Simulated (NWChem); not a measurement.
**Run report: CuNH$_{4}$O, energy and gradient calculation**

- system: CuNH$_{4}$O, SMILES [NH2][Cu-][OH2+]
- method: HF/3-21G, RHF (NWChem 7.3.0)

The geometry comes from this level: GFN2-xTB.

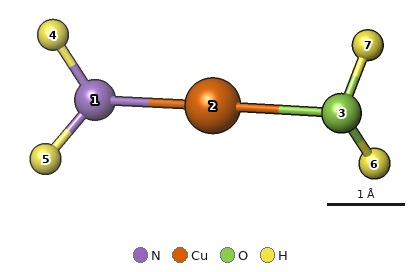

Figure 1. The input geometry (ball-and-stick view, seen at a tilt; atoms are numbered from 1 in the order of the input). Sticks mark near contacts.

**Input file**
```python
from ase.io import read
from ase.calculators.nwchem import NWChem

atoms = read('cuh4no.xyz')

calc = NWChem(
    label='cuh4no',
    theory='scf',
    memory='2200 mb',
    basis='3-21G',
    basispar='spherical bse',
    scf={'nopen': '0', 'rhf': None, 'thresh': '1e-08', 'maxiter': '80'},
)
atoms.calc = calc

forces = atoms.get_forces()
print("Total energy (eV):", round(atoms.get_potential_energy(), 6))
print("forces (eV/A):")
for s, f in zip(atoms.symbols, forces):
    print(f"{s:2s} {f[0]:10.5f} {f[1]:10.5f} {f[2]:10.5f}")
print("dipole (e A):", atoms.get_dipole_moment().round(4))
```

**File cuh4no.xyz**
```
7

N     -1.094380     1.198870    -0.550480
Cu    -0.000880    -0.020650     0.121230
O      1.149070    -1.364360     0.699970
H     -0.784680     2.160840    -0.541550
H     -2.045840     1.204080    -0.210160
H      0.799870    -2.115830     0.192440
H      1.976840    -1.062950     0.288530
```

**File cuh4no.nwi**
```
title "cuh4no"

permanent_dir cuh4no

scratch_dir cuh4no

start cuh4no

geometry units angstrom nocenter noautosym noautoz
  N  -1.0943799999999999e+00 1.1988700000000001e+00 -5.5047999999999997e-01
  Cu -8.8000000000000003e-04 -2.0650000000000002e-02 1.2123000000000000e-01
  O  1.1490700000000000e+00 -1.3643600000000000e+00 6.9996999999999998e-01
  H  -7.8468000000000004e-01 2.1608399999999999e+00 -5.4154999999999998e-01
  H  -2.0458400000000001e+00 1.2040800000000000e+00 -2.1016000000000001e-01
  H  7.9986999999999997e-01 -2.1158299999999999e+00 1.9244000000000000e-01
  H  1.9768399999999999e+00 -1.0629500000000001e+00 2.8853000000000001e-01
end

memory 2200 mb

basis spherical bse noprint
   * library 3-21G
end

scf
  nopen 0
  rhf
  thresh 1e-08
  maxiter 80
end

task scf gradient
```

Machine: 1 thread of AMD EPYC (Zen 3), 24 GiB of memory available, shared host.

Launched with:
```bash
export ASE_NWCHEM_COMMAND="nwchem PREFIX.nwi > PREFIX.nwo"
python run.py
```

**What the program printed**
```
Total energy (eV): -47937.200997
forces (eV/A):
N     0.69805   -0.49422    1.10300
Cu   -0.64735    0.64324    0.04798
O    -0.54086    0.68484   -1.04577
H     0.01106   -0.04438   -0.37044
H    -0.09945   -0.09179   -0.30221
H     0.19654   -0.42469    0.25500
H     0.38201   -0.27305    0.31244
dipole (e A): [ 0.6957 -0.7164  0.146 ]
```

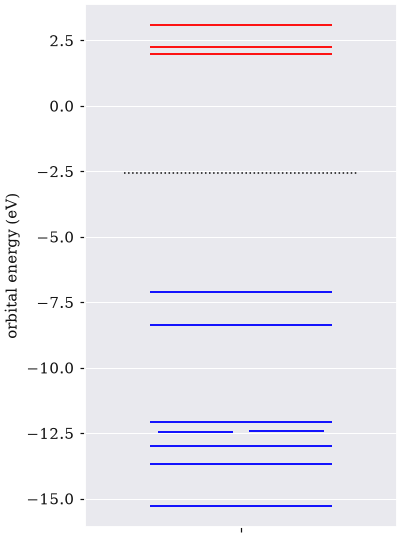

Figure 2. Orbital energies near the frontier; the dotted line parts filled from empty levels, and levels within 0.02 eV of each other stand side by side. Highest filled −7.13 eV, lowest empty 1.99 eV, 9.12 eV apart.

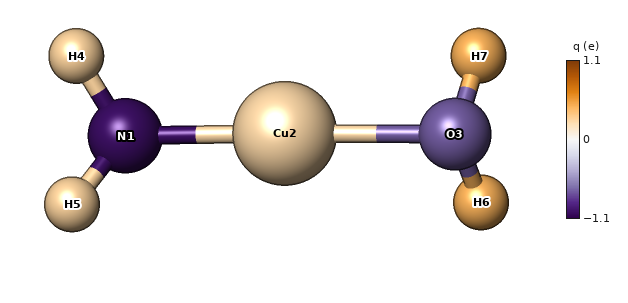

Figure 3. Mulliken charges, as the colour of each atom (ball-and-stick view, seen on its broad side; atoms are numbered from 1 in the order of the input). By element: N −1.00, Cu +0.25, O −0.72 and H +0.28 to +0.46 e.

**Summary**

```csv
quantity,value
outcome,converged
total energy,−1761.659658 hartree
basis functions,53
largest force,1.396 eV/Å
HOMO,−7.13 eV
LUMO,1.99 eV
dipole moment,4.85 D
wall time,6.3 s
peak memory,0.1 GiB
```
